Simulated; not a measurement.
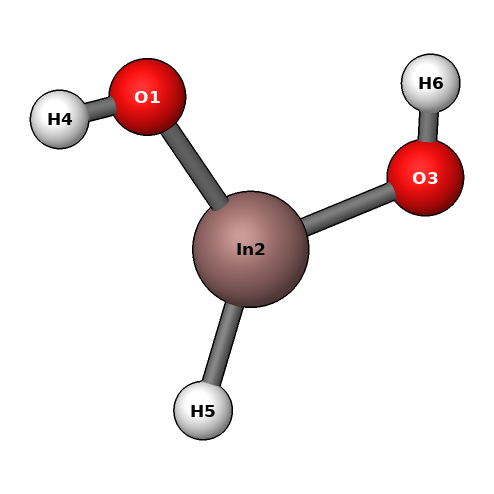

The questions are on Mulliken charges. The geometry was computed by an optimisation with PBE0-D4/def2-TZVP. No frequency run is at hand to confirm it as a minimum. Level of theory: RKS PBE0-D4/def2-TZVP, core potentials on In.

List the Mulliken charges.

| atom | value (e) |
| --- | --- |
| O1 | −0.67 |
| In2 | 0.77 |
| O3 | −0.67 |
| H4 | 0.31 |
| H5 | −0.05 |
| H6 | 0.32 |

Mulliken values depend strongly on the basis set and can even reverse the polarity of a bond.

The PBE0-D4/def2-TZVP relaxation behind this (6 atoms in its input) needed 24 s (wall time) on 2 threads (processor not recorded). The program was a development build.
